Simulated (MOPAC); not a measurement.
**Geometry relaxation of C$_{5}$HF$_{7}$O$_{2}$Zn (charge +1) (part 2 of 4)**

Continued. System: C$_{5}$HF$_{7}$O$_{2}$Zn, charge +1, multiplicity 2. Method: PM7-HH, unrestricted, dispersion built in (MOPAC 23.2.5). The run did not end well. The starting geometry was optimised with PM7-HH. The run did not end well; see the last part.

Geometry of the input (Å):
```
F  3.1856  1.9372  -1.9480
Zn 1.9442  1.1799  -1.2057
O  0.1781  1.7668  -0.8247
C  -0.6326  1.0229  -0.2387
C  -2.0092  1.7104  -0.0350
F  -2.0562  2.9435  -0.5190
F  -2.3454  1.8091  1.2470
F  -3.0013  1.0501  -0.6231
C  -0.4420  -0.2758  0.2213
C  0.7622  -0.9562  0.0750
C  0.8911  -2.4047  0.6172
F  0.6785  -2.4801  1.9269
F  2.0878  -2.9369  0.4120
F  0.0208  -3.2385  0.0572
O  1.8188  -0.5609  -0.4556
H  -1.2746  -0.7837  0.7193
```

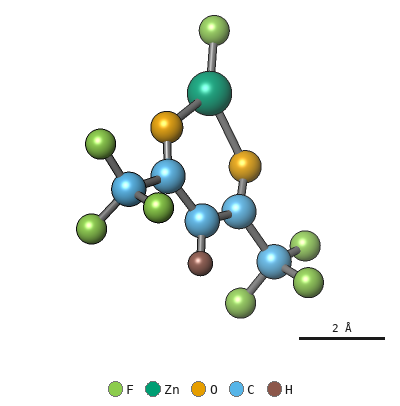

Figure 1. The geometry at step 61 of the log (ball-and-stick view, seen at a tilt).

### Trajectory as extended XYZ, continued
```
16
Properties=species:S:1:pos:R:3:forces:R:3 step=12 energy=-7.88286
F     3.2193    1.9724   -1.9847    0.0569   0.0309  -0.0357
Zn    1.9986    1.2180   -1.2448    0.0825   0.0229  -0.0228
O     0.1660    1.7554   -0.8036    0.0431  -0.0220  -0.0154
C    -0.6670    1.0624   -0.2367   -0.0344  -0.0342   0.0222
C    -2.0574    1.7405   -0.0328    0.0974   0.0356   0.1543
F    -2.0763    2.9668   -0.5202   -0.0180   0.0448  -0.0165
F    -2.3565    1.8082    1.2574   -0.0188   0.0063  -0.0604
F    -3.0089    1.0451   -0.6320   -0.1276  -0.0612  -0.0561
C    -0.4610   -0.2915    0.2421   -0.1359   0.0417   0.0334
C     0.7889   -1.0046    0.0908    0.1616  -0.0387  -0.0586
C     0.9017   -2.4627    0.6364   -0.0920  -0.0094   0.0063
F     0.6660   -2.4916    1.9406    0.0146  -0.0214  -0.0310
F     2.1001   -2.9740    0.4269    0.0134  -0.0137  -0.0096
F     0.0093   -3.2510    0.0516    0.0817   0.0434   0.0435
O     1.8021   -0.5673   -0.4422   -0.1230  -0.0220   0.0451
H    -1.3025   -0.8020    0.7488   -0.0015  -0.0030   0.0013
16
Properties=species:S:1:pos:R:3:forces:R:3 step=18 energy=-7.88715
F     3.2355    1.9851   -2.0003    0.0046  -0.0024   0.0002
Zn    2.0177    1.2254   -1.2504    0.0144  -0.0011  -0.0009
O     0.1684    1.7398   -0.8027   -0.0003  -0.0203   0.0056
C    -0.6716    1.0579   -0.2324   -0.0061  -0.0050   0.0136
C    -2.0606    1.7422   -0.0300    0.0046  -0.0060   0.0013
F    -2.0832    2.9681   -0.5199    0.0305  -0.0038  -0.0035
F    -2.3669    1.8126    1.2572    0.0048   0.0015   0.0015
F    -3.0168    1.0486   -0.6300   -0.0037  -0.0108  -0.0043
C    -0.4702   -0.2955    0.2514   -0.0052   0.0208  -0.0317
C     0.7847   -1.0065    0.0932    0.0191   0.0132   0.0061
C     0.8997   -2.4651    0.6384    0.0923  -0.0169  -0.0015
F     0.6654   -2.4995    1.9426    0.0184   0.0019  -0.0401
F     2.0990   -2.9791    0.4264   -0.0783   0.0638   0.0147
F     0.0117   -3.2551    0.0531   -0.0092  -0.0056  -0.0042
O     1.7918   -0.5610   -0.4405   -0.0601  -0.0169   0.0217
H    -1.3088   -0.8069    0.7564   -0.0256  -0.0125   0.0216
16
Properties=species:S:1:pos:R:3:forces:R:3 step=24 energy=-7.88835
F     3.2400    1.9839   -2.0034   -0.0006  -0.0044   0.0041
Zn    2.0235    1.2245   -1.2497   -0.0084   0.0061   0.0016
O     0.1692    1.7295   -0.7986    0.0044   0.0012  -0.0041
C    -0.6750    1.0531   -0.2286   -0.0083   0.0179   0.0024
C    -2.0613    1.7414   -0.0306    0.0153  -0.0041   0.0110
F    -2.0757    2.9652   -0.5255    0.0034   0.0164  -0.0079
F    -2.3686    1.8176    1.2560   -0.0016   0.0071  -0.0025
F    -3.0185    1.0479   -0.6288   -0.0156  -0.0027  -0.0093
C    -0.4794   -0.2981    0.2593    0.0049  -0.0176  -0.0041
C     0.7767   -1.0046    0.0968    0.0043   0.0050   0.0026
C     0.9002   -2.4636    0.6360   -0.0055   0.0080   0.0050
F     0.6697   -2.5026    1.9404    0.0152  -0.0082  -0.0099
F     2.1014   -2.9663    0.4186    0.0069  -0.0065  -0.0001
F     0.0130   -3.2550    0.0509    0.0133  -0.0079   0.0002
O     1.7809   -0.5552   -0.4377   -0.0226  -0.0133   0.0084
H    -1.3158   -0.8080    0.7715   -0.0050   0.0029   0.0025
16
Properties=species:S:1:pos:R:3:forces:R:3 step=31 energy=-7.88894
F     3.2422    1.9770   -1.9952    0.0030  -0.0005   0.0013
Zn    2.0179    1.2246   -1.2473    0.0004  -0.0041   0.0023
O     0.1666    1.7247   -0.7961   -0.0041  -0.0007   0.0013
C    -0.6794    1.0516   -0.2248   -0.0006   0.0027  -0.0008
C    -2.0627    1.7482   -0.0336    0.0032  -0.0030   0.0043
F    -2.0690    2.9688   -0.5373    0.0019   0.0021  -0.0013
F    -2.3715    1.8357    1.2519   -0.0039   0.0029  -0.0003
F    -3.0227    1.0563   -0.6293   -0.0072   0.0001  -0.0005
C    -0.4867   -0.2995    0.2668    0.0023  -0.0074  -0.0019
C     0.7685   -1.0075    0.1011    0.0024   0.0027  -0.0025
C     0.9054   -2.4678    0.6348    0.0036   0.0034   0.0005
F     0.6859   -2.5159    1.9405   -0.0010   0.0042  -0.0051
F     2.1102   -2.9583    0.4072    0.0074  -0.0033   0.0000
F     0.0241   -3.2668    0.0517   -0.0049   0.0043   0.0001
O     1.7691   -0.5554   -0.4375   -0.0030  -0.0045   0.0018
H    -1.3225   -0.8057    0.7830    0.0005   0.0011   0.0009
16
Properties=species:S:1:pos:R:3:forces:R:3 step=37 energy=-7.88897
F     3.2431    1.9765   -1.9925    0.0030   0.0003   0.0009
Zn    2.0178    1.2235   -1.2470   -0.0014   0.0018   0.0001
O     0.1658    1.7241   -0.7957   -0.0012  -0.0002  -0.0002
C    -0.6804    1.0512   -0.2245   -0.0007  -0.0005   0.0006
C    -2.0634    1.7485   -0.0332   -0.0001  -0.0002  -0.0006
F    -2.0686    2.9686   -0.5385    0.0010  -0.0005  -0.0003
F    -2.3727    1.8381    1.2519    0.0017   0.0000   0.0001
F    -3.0245    1.0571   -0.6280   -0.0007  -0.0002   0.0000
C    -0.4867   -0.3003    0.2663    0.0002  -0.0001  -0.0001
C     0.7688   -1.0077    0.0998    0.0001   0.0003   0.0006
C     0.9066   -2.4676    0.6342   -0.0001  -0.0001  -0.0003
F     0.6871   -2.5142    1.9400    0.0004   0.0006   0.0001
F     2.1113   -2.9585    0.4069   -0.0009   0.0000  -0.0002
F     0.0244   -3.2663    0.0519   -0.0010  -0.0005   0.0004
O     1.7691   -0.5563   -0.4395   -0.0012   0.0002  -0.0012
H    -1.3220   -0.8064    0.7834    0.0008  -0.0007   0.0001
16
Properties=species:S:1:pos:R:3:forces:R:3 step=43 energy=-7.88898
F     3.2450    1.9764   -1.9898    0.0019   0.0002   0.0013
Zn    2.0172    1.2245   -1.2474   -0.0004  -0.0004   0.0001
O     0.1651    1.7238   -0.7963    0.0000  -0.0004  -0.0005
C    -0.6806    1.0506   -0.2247    0.0000   0.0004  -0.0005
C    -2.0635    1.7481   -0.0331    0.0003  -0.0005  -0.0001
F    -2.0681    2.9679   -0.5391   -0.0014   0.0005  -0.0002
F    -2.3719    1.8386    1.2521    0.0009   0.0001   0.0004
F    -3.0252    1.0569   -0.6271    0.0003   0.0000   0.0003
C    -0.4865   -0.3007    0.2661   -0.0013  -0.0008  -0.0005
C     0.7690   -1.0080    0.0989   -0.0006  -0.0001   0.0002
C     0.9066   -2.4674    0.6342   -0.0005  -0.0004  -0.0003
F     0.6876   -2.5129    1.9401    0.0012   0.0004  -0.0001
F     2.1109   -2.9592    0.4068    0.0005   0.0002  -0.0004
F     0.0238   -3.2663    0.0531   -0.0009  -0.0003   0.0001
O     1.7687   -0.5567   -0.4417   -0.0001   0.0003   0.0001
H    -1.3213   -0.8072    0.7835    0.0000   0.0008   0.0002
16
Properties=species:S:1:pos:R:3:forces:R:3 step=49 energy=-7.88900
F     3.2511    1.9762   -1.9795    0.0003   0.0008   0.0006
Zn    2.0156    1.2251   -1.2488    0.0023  -0.0018   0.0008
O     0.1630    1.7215   -0.7997   -0.0009   0.0010  -0.0009
C    -0.6821    1.0493   -0.2259    0.0001  -0.0001   0.0005
C    -2.0641    1.7486   -0.0331    0.0001  -0.0001  -0.0004
F    -2.0681    2.9674   -0.5416   -0.0021  -0.0001   0.0003
F    -2.3701    1.8421    1.2525    0.0018  -0.0007  -0.0001
F    -3.0275    1.0572   -0.6239   -0.0004  -0.0010  -0.0001
C    -0.4876   -0.3015    0.2661    0.0013   0.0015   0.0002
C     0.7677   -1.0088    0.0970   -0.0005   0.0005  -0.0001
C     0.9074   -2.4675    0.6337    0.0004   0.0007   0.0003
F     0.6922   -2.5109    1.9403    0.0012  -0.0011  -0.0001
F     2.1114   -2.9588    0.4036   -0.0011   0.0000   0.0000
F     0.0235   -3.2680    0.0565   -0.0011   0.0006  -0.0003
O     1.7661   -0.5575   -0.4459   -0.0003  -0.0013  -0.0002
H    -1.3213   -0.8073    0.7860   -0.0010   0.0010  -0.0004
16
Properties=species:S:1:pos:R:3:forces:R:3 step=55 energy=-7.88900
F     3.2578    1.9780   -1.9666    0.0005   0.0021  -0.0013
Zn    2.0151    1.2245   -1.2510   -0.0015  -0.0015   0.0031
O     0.1605    1.7202   -0.8065    0.0042   0.0008  -0.0014
C    -0.6829    1.0491   -0.2290    0.0026   0.0030   0.0016
C    -2.0643    1.7481   -0.0328   -0.0037  -0.0015  -0.0005
F    -2.0711    2.9664   -0.5424   -0.0001   0.0002  -0.0013
F    -2.3660    1.8426    1.2537    0.0009   0.0005   0.0014
F    -3.0294    1.0555   -0.6195   -0.0015   0.0001  -0.0011
C    -0.4875   -0.3007    0.2650   -0.0040  -0.0036  -0.0014
C     0.7671   -1.0089    0.0948    0.0003   0.0011   0.0017
C     0.9072   -2.4667    0.6337   -0.0023  -0.0016  -0.0018
F     0.6960   -2.5073    1.9410    0.0013  -0.0010   0.0022
F     2.1100   -2.9595    0.4007    0.0017  -0.0009   0.0002
F     0.0209   -3.2676    0.0608   -0.0019   0.0006  -0.0007
O     1.7647   -0.5591   -0.4509    0.0009   0.0008  -0.0011
H    -1.3210   -0.8057    0.7862    0.0026   0.0009   0.0004
16
Properties=species:S:1:pos:R:3:forces:R:3 step=61 energy=-7.88901
F     3.2581    1.9786   -1.9659   -0.0021   0.0004   0.0005
Zn    2.0156    1.2241   -1.2506    0.0012   0.0009  -0.0005
O     0.1604    1.7195   -0.8082   -0.0011   0.0016   0.0043
C    -0.6828    1.0495   -0.2290   -0.0016  -0.0036  -0.0038
C    -2.0645    1.7483   -0.0328    0.0011   0.0011  -0.0003
F    -2.0717    2.9664   -0.5428    0.0004  -0.0006  -0.0001
F    -2.3658    1.8430    1.2539    0.0003   0.0004  -0.0012
F    -3.0295    1.0553   -0.6192    0.0000  -0.0001   0.0000
C    -0.4879   -0.3004    0.2654    0.0026   0.0015   0.0006
C     0.7666   -1.0088    0.0952    0.0004  -0.0007  -0.0015
C     0.9072   -2.4668    0.6337   -0.0004   0.0000   0.0005
F     0.6969   -2.5080    1.9412    0.0001  -0.0003  -0.0008
F     2.1101   -2.9591    0.3999   -0.0015  -0.0005   0.0000
F     0.0207   -3.2675    0.0609   -0.0012   0.0001  -0.0001
O     1.7640   -0.5593   -0.4513    0.0001   0.0000   0.0019
H    -1.3213   -0.8049    0.7871    0.0014  -0.0001   0.0006
16
Properties=species:S:1:pos:R:3:forces:R:3 step=67 energy=-7.88902
F     3.2568    1.9799   -1.9665   -0.0009   0.0006   0.0004
Zn    2.0159    1.2246   -1.2496    0.0009  -0.0003  -0.0004
O     0.1609    1.7200   -0.8068    0.0021   0.0019   0.0004
C    -0.6826    1.0493   -0.2289   -0.0027  -0.0029   0.0005
C    -2.0644    1.7479   -0.0334    0.0027   0.0018   0.0014
F    -2.0719    2.9654   -0.5450   -0.0003  -0.0005  -0.0004
F    -2.3652    1.8443    1.2532   -0.0004   0.0007  -0.0008
F    -3.0296    1.0542   -0.6185   -0.0013  -0.0020  -0.0010
C    -0.4870   -0.3003    0.2660    0.0015   0.0008  -0.0013
C     0.7672   -1.0089    0.0952    0.0003   0.0000  -0.0011
C     0.9069   -2.4671    0.6334    0.0000   0.0025   0.0017
F     0.6976   -2.5081    1.9411    0.0009  -0.0006  -0.0007
F     2.1090   -2.9606    0.3986    0.0011  -0.0013  -0.0006
F     0.0191   -3.2670    0.0615   -0.0029  -0.0012  -0.0013
O     1.7647   -0.5596   -0.4511   -0.0008  -0.0001   0.0018
H    -1.3199   -0.8047    0.7886   -0.0002   0.0004   0.0013
16
Properties=species:S:1:pos:R:3:forces:R:3 step=73 energy=-7.88904
F     3.2514    1.9851   -1.9701    0.0026   0.0002   0.0006
Zn    2.0181    1.2246   -1.2457   -0.0024  -0.0003  -0.0005
O     0.1629    1.7208   -0.8032   -0.0003   0.0000  -0.0008
C    -0.6816    1.0496   -0.2275    0.0010   0.0003   0.0006
C    -2.0642    1.7475   -0.0353   -0.0009   0.0000   0.0000
F    -2.0733    2.9623   -0.5531    0.0001  -0.0001  -0.0003
F    -2.3645    1.8501    1.2510   -0.0013   0.0007  -0.0002
F    -3.0289    1.0498   -0.6165    0.0011  -0.0009   0.0005
C    -0.4859   -0.2994    0.2691    0.0007   0.0001   0.0011
C     0.7676   -1.0089    0.0969    0.0000   0.0005   0.0004
C     0.9059   -2.4683    0.6322   -0.0001  -0.0004  -0.0002
F     0.7015   -2.5108    1.9406    0.0003  -0.0008   0.0002
F     2.1061   -2.9644    0.3921   -0.0007  -0.0002  -0.0007
F     0.0141   -3.2653    0.0624   -0.0009   0.0007  -0.0002
O     1.7661   -0.5591   -0.4472    0.0010   0.0005  -0.0005
H    -1.3175   -0.8018    0.7957   -0.0001  -0.0002  -0.0001
16
Properties=species:S:1:pos:R:3:forces:R:3 step=79 energy=-7.88904
F     3.2534    1.9842   -1.9682    0.0006  -0.0005   0.0006
Zn    2.0173    1.2245   -1.2474    0.0001   0.0005   0.0007
O     0.1624    1.7207   -0.8043   -0.0001   0.0001   0.0015
C    -0.6816    1.0497   -0.2275    0.0000  -0.0004  -0.0016
C    -2.0642    1.7474   -0.0348   -0.0006  -0.0002  -0.0007
F    -2.0733    2.9626   -0.5518   -0.0005  -0.0001  -0.0005
F    -2.3648    1.8492    1.2515   -0.0004   0.0004  -0.0001
F    -3.0287    1.0499   -0.6165    0.0008   0.0002   0.0005
C    -0.4858   -0.2993    0.2688   -0.0001   0.0005   0.0005
C     0.7679   -1.0087    0.0968    0.0000  -0.0002   0.0000
C     0.9060   -2.4680    0.6325   -0.0003  -0.0008  -0.0005
F     0.7009   -2.5103    1.9407    0.0004  -0.0005  -0.0001
F     2.1063   -2.9641    0.3930   -0.0007   0.0002  -0.0007
F     0.0145   -3.2650    0.0622   -0.0002   0.0007   0.0004
O     1.7661   -0.5590   -0.4479    0.0001   0.0002  -0.0004
H    -1.3178   -0.8023    0.7942    0.0010   0.0001   0.0004
16
Properties=species:S:1:pos:R:3:forces:R:3 step=85 energy=-7.88904
F     3.2538    1.9844   -1.9671    0.0009  -0.0001   0.0002
Zn    2.0172    1.2249   -1.2472    0.0003  -0.0002   0.0011
O     0.1623    1.7207   -0.8040    0.0004   0.0006  -0.0003
C    -0.6817    1.0495   -0.2276    0.0008   0.0012   0.0020
C    -2.0643    1.7473   -0.0350   -0.0008   0.0000  -0.0010
F    -2.0735    2.9620   -0.5531   -0.0008  -0.0003  -0.0004
F    -2.3646    1.8503    1.2513    0.0005   0.0000  -0.0005
F    -3.0289    1.0492   -0.6159   -0.0008  -0.0004  -0.0002
C    -0.4855   -0.2993    0.2691   -0.0004  -0.0016  -0.0001
C     0.7680   -1.0088    0.0966   -0.0001   0.0009   0.0004
C     0.9060   -2.4681    0.6323   -0.0006  -0.0002  -0.0005
F     0.7019   -2.5103    1.9407    0.0009  -0.0001  -0.0001
F     2.1058   -2.9647    0.3919   -0.0003  -0.0004  -0.0008
F     0.0136   -3.2647    0.0629   -0.0002   0.0002  -0.0003
O     1.7661   -0.5591   -0.4483   -0.0003  -0.0005   0.0000
H    -1.3171   -0.8021    0.7954    0.0004   0.0009   0.0004
16
Properties=species:S:1:pos:R:3:forces:R:3 step=92 energy=-7.88906
F     3.2533    1.9872   -1.9645    0.0007  -0.0008   0.0001
Zn    2.0180    1.2248   -1.2454    0.0008   0.0009   0.0008
O     0.1626    1.7203   -0.8038    0.0019   0.0019   0.0011
C    -0.6814    1.0497   -0.2267   -0.0032  -0.0019  -0.0031
C    -2.0645    1.7471   -0.0363    0.0018  -0.0003   0.0032
F    -2.0752    2.9596   -0.5597   -0.0010  -0.0015  -0.0009
F    -2.3635    1.8555    1.2499   -0.0019   0.0004  -0.0006
F    -3.0291    1.0456   -0.6131    0.0006   0.0003  -0.0006
C    -0.4848   -0.2983    0.2720    0.0008   0.0032   0.0000
C     0.7679   -1.0086    0.0977    0.0002  -0.0028  -0.0025
C     0.9056   -2.4687    0.6313    0.0019   0.0008   0.0016
F     0.7068   -2.5117    1.9405   -0.0002  -0.0011  -0.0019
F     2.1037   -2.9669    0.3856   -0.0016  -0.0006  -0.0001
F     0.0097   -3.2634    0.0647   -0.0010   0.0001  -0.0001
O     1.7659   -0.5593   -0.4478    0.0007   0.0014   0.0012
H    -1.3153   -0.7995    0.8014   -0.0004  -0.0003   0.0017
16
Properties=species:S:1:pos:R:3:forces:R:3 step=98 energy=-7.88906
F     3.2524    1.9885   -1.9650    0.0060   0.0018  -0.0006
Zn    2.0189    1.2255   -1.2442   -0.0052  -0.0034   0.0033
O     0.1634    1.7209   -0.8024   -0.0082  -0.0059  -0.0020
C    -0.6809    1.0499   -0.2258    0.0070   0.0089  -0.0026
C    -2.0644    1.7467   -0.0368   -0.0077  -0.0077  -0.0118
F    -2.0764    2.9576   -0.5635   -0.0004   0.0016  -0.0022
F    -2.3634    1.8580    1.2489   -0.0025   0.0030   0.0076
F    -3.0288    1.0431   -0.6119    0.0098   0.0035   0.0070
C    -0.4840   -0.2976    0.2736   -0.0031  -0.0047   0.0070
C     0.7684   -1.0085    0.0983   -0.0051  -0.0010   0.0053
C     0.9052   -2.4690    0.6307   -0.0041  -0.0087  -0.0038
F     0.7089   -2.5127    1.9402    0.0021  -0.0002   0.0013
F     2.1020   -2.9691    0.3824   -0.0051   0.0013  -0.0025
F     0.0068   -3.2621    0.0654    0.0058   0.0067   0.0045
O     1.7664   -0.5590   -0.4467    0.0063   0.0023  -0.0091
H    -1.3139   -0.7982    0.8049    0.0045   0.0025  -0.0013
16
Properties=species:S:1:pos:R:3:forces:R:3 step=104 energy=-7.88909
F     3.2608    1.9907   -1.9480    0.0012   0.0002  -0.0005
Zn    2.0175    1.2257   -1.2458   -0.0001  -0.0005   0.0030
O     0.1607    1.7191   -0.8082   -0.0019  -0.0022   0.0010
C    -0.6818    1.0495   -0.2274    0.0001   0.0007  -0.0037
C    -2.0653    1.7462   -0.0375   -0.0024  -0.0008  -0.0016
F    -2.0796    2.9545   -0.5703   -0.0014  -0.0018  -0.0002
F    -2.3597    1.8642    1.2489   -0.0011   0.0001  -0.0003
F    -3.0312    1.0390   -0.6053    0.0052   0.0025   0.0023
C    -0.4833   -0.2966    0.2757   -0.0009   0.0015   0.0026
C     0.7679   -1.0086    0.0967   -0.0023  -0.0032  -0.0020
C     0.9052   -2.4689    0.6299    0.0002  -0.0042  -0.0020
F     0.7174   -2.5106    1.9407    0.0000  -0.0003  -0.0015
F     2.0995   -2.9714    0.3743   -0.0035   0.0017  -0.0003
F     0.0020   -3.2611    0.0712    0.0023   0.0033   0.0026
O     1.7641   -0.5609   -0.4532    0.0023   0.0014  -0.0006
H    -1.3112   -0.7953    0.8115    0.0023   0.0018   0.0010
16
Properties=species:S:1:pos:R:3:forces:R:3 step=110 energy=-7.88893
F     3.2567    1.9863   -1.9630   -0.0109  -0.0067   0.0096
Zn    2.0216    1.2257   -1.2397    0.0072   0.0128  -0.0156
O     0.1628    1.7211   -0.8059    0.0127   0.0133  -0.0108
C    -0.6811    1.0512   -0.2283   -0.0006  -0.0067   0.0212
C    -2.0652    1.7455   -0.0376    0.0082   0.0040   0.0051
F    -2.0831    2.9553   -0.5662    0.0087   0.0147  -0.0054
F    -2.3622    1.8581    1.2486    0.0021   0.0016   0.0050
F    -3.0281    1.0381   -0.6090   -0.0288  -0.0199  -0.0152
C    -0.4829   -0.2947    0.2758    0.0109  -0.0020  -0.0123
C     0.7670   -1.0085    0.0950    0.0117   0.0224   0.0301
C     0.9040   -2.4685    0.6287   -0.0059   0.0209   0.0057
F     0.7139   -2.5103    1.9392    0.0005   0.0045   0.0072
F     2.0988   -2.9697    0.3754    0.0233  -0.0147  -0.0067
F     0.0017   -3.2601    0.0693   -0.0235  -0.0279  -0.0184
O     1.7666   -0.5588   -0.4475   -0.0092  -0.0073  -0.0045
H    -1.3090   -0.7899    0.8168   -0.0064  -0.0092   0.0049
```

Timing: the MOPAC run behind this (16 atoms in its input) lasted 1.9 s of wall time on one thread of AMD EPYC 9R45 (Zen 5). Command: `mopac job.mop`. The host was shared with other jobs.
